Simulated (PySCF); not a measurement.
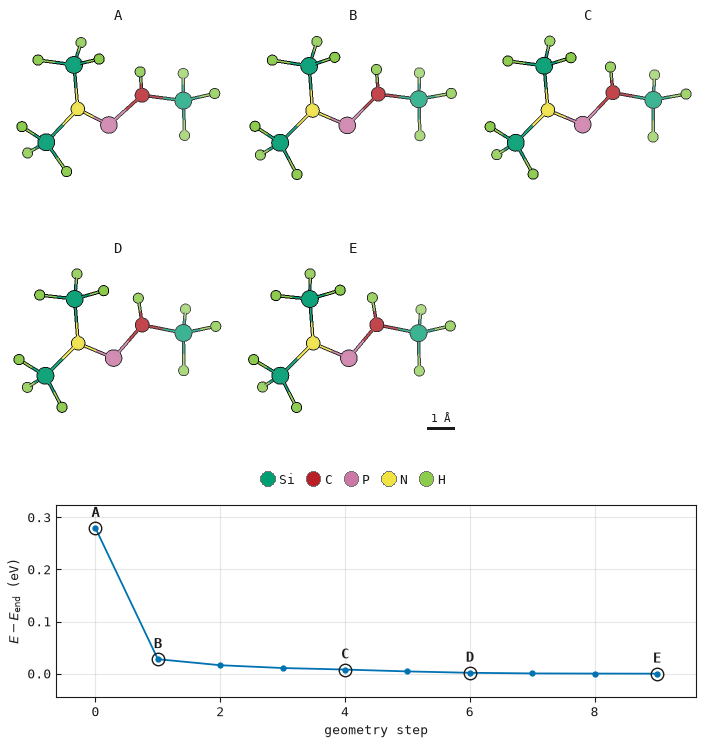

Frames of a relaxation of CH$_{10}$NPSi$_{3}$, marked on the history of the run. A ball-and-stick model, seen at a tilt.

The start comes from GFN2-xTB. Its atoms were then displaced at random by about 0.01 Å.

These are results of PySCF, PBE0-D3(BJ)/def2-SVP geometry optimisation, gas phase, not measurements. 

Question: What happens along the run?

Answer: The atom that moves furthest after the best rigid fit is an H atom (0.45 Å). Largest moves by element: H 0.45 Å, P 0.25 Å, C 0.16 Å, Si 0.09 Å, N 0.08 Å. Near-neighbour distances that change, for instance: N–P 1.658 → 1.720 Å, H–Si 1.436 → 1.494 Å, C–Si 1.897 → 1.861 Å, H–Si 1.463 → 1.496 Å. Bond angles that change, for instance: H–Si–H 112.9° → 108.5°, N–Si–H 106.4° → 110.7°, P–C–H 119.9° → 124.2°. After 9 geometry steps the energy has fallen by 0.280 eV. From step 0 to 1: an H atom moves most (0.21 Å), energy −0.252 eV. From step 1 to 4: an H atom moves most (0.13 Å), energy −0.020 eV. From step 4 to 6: an H atom moves most (0.18 Å), energy −0.006 eV. From step 6 to 9: an H atom moves most (0.10 Å), energy −0.002 eV.

```csv
step,"E − E(0), eV"
0,0.0000
1,-0.2518
2,-0.2633
3,-0.2687
4,-0.2717
5,-0.2752
6,-0.2779
7,-0.2791
8,-0.2794
9,-0.2796
```

The PBE0-D3(BJ)/def2-SVP geometry optimisation behind this (16 atoms in its input) needed 1.8 min (wall time) on one thread of Arm Neoverse V2, with a peak memory of 0.66 GiB. The host was shared with other jobs, which can slow a run.
